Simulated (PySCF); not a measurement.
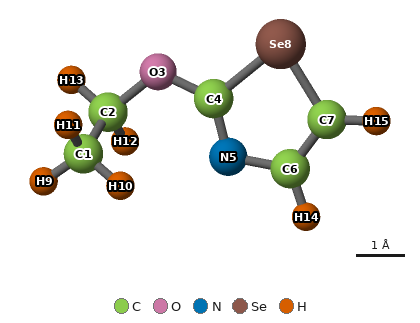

**Figure 1.** The input geometry (ball-and-stick view, seen at a tilt; atoms are numbered from 1 in the order of the input).

## Excited-state calculation, with input and output: C$_{5}$H$_{7}$NOSe

System: C$_{5}$H$_{7}$NOSe.
Method: TDA PBE0/6-31G, vertical, gas phase, core orbitals frozen in the response (PySCF 2.14.0).

The geometry comes from this level: GFN2-xTB. It belongs to a series of runs on one base structure; here: PBE0/6-31G; 25 states, TDA; damp 0.1.

## The input
```
{"job": {"kind": "uv", "xc": "PBE0", "basis": "6-31G", "nstates": 25, "ntriplets": 5, "tda": true, "scf": {"damp": 0.1}}, "charge": 0, "multiplicity": 1}
C     -2.085909     0.725840     0.538386
C     -1.714844    -0.701116     0.162966
O     -0.796254    -0.752161    -0.929272
C      0.454821    -0.417897    -0.668960
N      0.949585    -0.048268     0.449873
C      2.285503     0.206290     0.380660
C      2.898061     0.043007    -0.813201
Se     1.683455    -0.520569    -2.124515
H     -2.831231     0.708930     1.328330
H     -1.205739     1.255870     0.893008
H     -2.494679     1.247732    -0.323452
H     -1.269974    -1.214993     1.021315
H     -2.588244    -1.254398    -0.190198
H      2.774308     0.526495     1.284666
H      3.936729     0.203227    -1.031519
```

The first line tells a small driver script what to run in PySCF; the rest is the geometry in Å.

Launched with:
```bash
OMP_NUM_THREADS=1 python <driver script> task.json out
```

## Log
```
damping 0.10 in the first 6 cycles
final grid: 128920 points
cycle   1  E = -2725.0417763782  dE =  6.409e-01  |g| = 5.748e-01  |ddm| = 4.131e+00
cycle   2  E = -2725.0141162989  dE =  2.766e-02  |g| = 6.934e-01  |ddm| = 1.138e+00
cycle   3  E = -2724.9575261513  dE =  5.659e-02  |g| = 8.367e-01  |ddm| = 1.319e+00
cycle   4  E = -2724.8030253994  dE =  1.545e-01  |g| = 1.172e+00  |ddm| = 1.858e+00
cycle   5  E = -2724.5936948349  dE =  2.093e-01  |g| = 1.427e+00  |ddm| = 2.541e+00
cycle   6  E = -2722.3232859178  dE =  2.270e+00  |g| = 3.121e+00  |ddm| = 5.141e+00
cycle   7  E = -2712.5874386619  dE =  9.736e+00  |g| = 5.535e+00  |ddm| = 1.374e+01
cycle   8  E = -2724.6265930838  dE = -1.204e+01  |g| = 1.293e+00  |ddm| = 1.274e+01
cycle   9  E = -2724.8395092342  dE = -2.129e-01  |g| = 9.698e-01  |ddm| = 2.779e+00
cycle  10  E = -2725.1040927651  dE = -2.646e-01  |g| = 2.081e-01  |ddm| = 1.424e+00
cycle  11  E = -2725.1123455466  dE = -8.253e-03  |g| = 1.333e-01  |ddm| = 4.314e-01
cycle  12  E = -2725.1172165039  dE = -4.871e-03  |g| = 2.476e-02  |ddm| = 1.659e-01
cycle  13  E = -2725.1173209121  dE = -1.044e-04  |g| = 1.349e-02  |ddm| = 3.727e-02
cycle  14  E = -2725.1173637938  dE = -4.288e-05  |g| = 2.328e-03  |ddm| = 1.378e-02
cycle  15  E = -2725.1173644823  dE = -6.885e-07  |g| = 1.316e-03  |ddm| = 3.166e-03
cycle  16  E = -2725.1173648637  dE = -3.814e-07  |g| = 1.722e-04  |ddm| = 1.416e-03
cycle  17  E = -2725.1173648744  dE = -1.075e-08  |g| = 4.854e-05  |ddm| = 3.825e-04
cycle  18  E = -2725.1173648751  dE = -6.548e-10  |g| = 1.847e-05  |ddm| = 7.661e-05
converged SCF energy = -2725.1173648751

Static polarisability (au): isotropic 77.427, principal 46.453 82.343 103.484

Singlet excitations
state   eV       nm        f      main configurations
  1   4.9022    252.9   0.00027   H->L+1 0.99
  2   5.6483    219.5   0.12673   H->L 0.76, H-2->L+1 0.10
  3   5.7886    214.2   0.00339   H-2->L 0.75, H-1->L 0.21
  4   6.1245    202.4   0.00029   H-1->L+1 0.83, H-2->L+1 0.15
  5   6.4452    192.4   0.12474   H-1->L 0.53, H-2->L 0.14, H-2->L+1 0.12
  6   6.9040    179.6   0.13424   H-2->L+1 0.50, H->L+2 0.18, H-1->L 0.09
  7   7.1033    174.5   0.00194   H->L+3 0.83, H->L+2 0.13
  8   7.6649    161.8   0.06765   H->L+2 0.43, H-3->L 0.21, H->L+3 0.09
  9   7.8740    157.5   0.00033   H-4->L 0.84, H-5->L 0.10
 10   8.0292    154.4   0.00438   H-2->L+2 0.62, H-1->L+2 0.12, H-3->L+1 0.09
 11   8.1137    152.8   0.00377   H-3->L+1 0.84
 12   8.2305    150.6   0.00413   H-5->L 0.70
 13   8.2886    149.6   0.07387   H-3->L 0.57, H-1->L+2 0.21
 14   8.4305    147.1   0.01450   H-4->L+1 0.83
 15   8.4967    145.9   0.00237   H-1->L+3 0.46, H->L+5 0.19, H-1->L+2 0.10
 16   8.5722    144.6   0.02155   H->L+5 0.52, H-1->L+2 0.11, H-2->L+3 0.11
 17   8.6285    143.7   0.05724   H-2->L+3 0.47, H->L+4 0.23, H->L+5 0.09
 18   8.6650    143.1   0.01797   H->L+4 0.57, H->L+5 0.12, H-2->L+3 0.10
 19   8.9048    139.2   0.02043   H-6->L 0.80
 20   9.1257    135.9   0.09082   H->L+6 0.38
 21   9.2094    134.6   0.06278   H->L+6 0.48
 22   9.3805    132.2   0.10708   H-5->L+1 0.58, H-6->L+1 0.17
 23   9.6178    128.9   0.01554   H->L+7 0.90
 24   9.6915    127.9   0.25981   H-6->L+1 0.55
 25   9.7469    127.2   0.03165   H-7->L 0.49, H-2->L+4 0.10

Triplet excitations (Tamm-Dancoff, eV): 3.6011 4.5420 5.3432 5.4338 5.7073
```

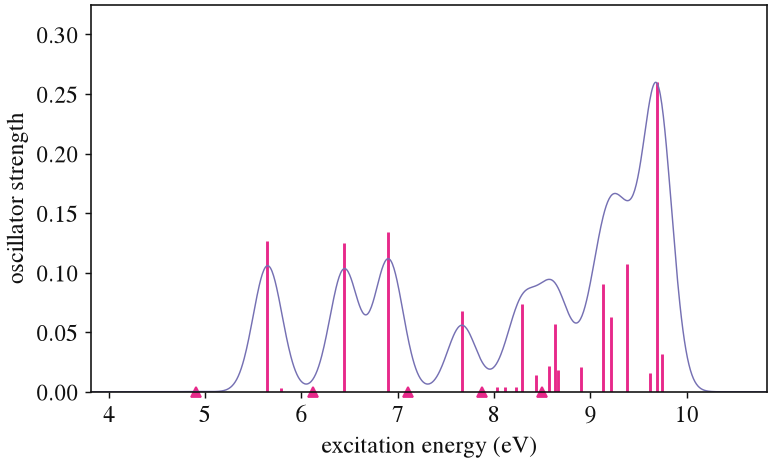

**Figure 2.** Computed excitations as sticks (degenerate states added up, dark ones marked on the axis), with a Gaussian envelope of 0.35 eV full width at half maximum, scaled to the tallest. Of the 25 states the lowest lies at 4.90 eV (f = 0.000); the strongest line is at 9.69 eV, or 128 nm (f = 0.260).

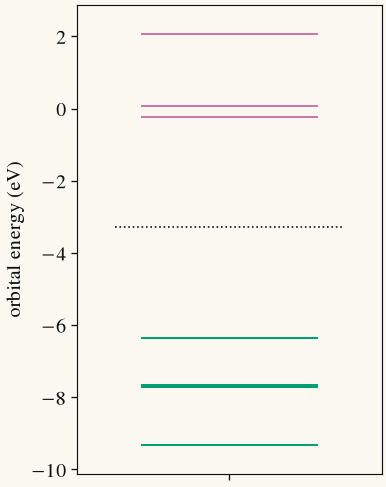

**Figure 3.** Orbital energies near the frontier; the dotted line parts filled from empty levels, and levels within 0.02 eV of each other stand side by side. Highest filled −6.35 eV, lowest empty −0.24 eV, 6.11 eV apart.

## Summary

```csv
quantity,value
outcome,converged
total energy,−2725.117365 hartree
HOMO,−6.35 eV
LUMO,−0.24 eV
dipole moment,0.63 D
mean polarisability,77.43 a.u.
lowest singlet excitation,4.90 eV
hardware,"1 CPU thread, shared host"
wall time,21 s
peak memory,0.61 GiB
```

Settings chosen away from the usual ones: PBE0/6-31G; 25 states, TDA; damp 0.1. Spin–orbit coupling is left out, which matters for the heavy atoms.

Hardware: one thread of Arm Neoverse V2. The machine was shared with other jobs.
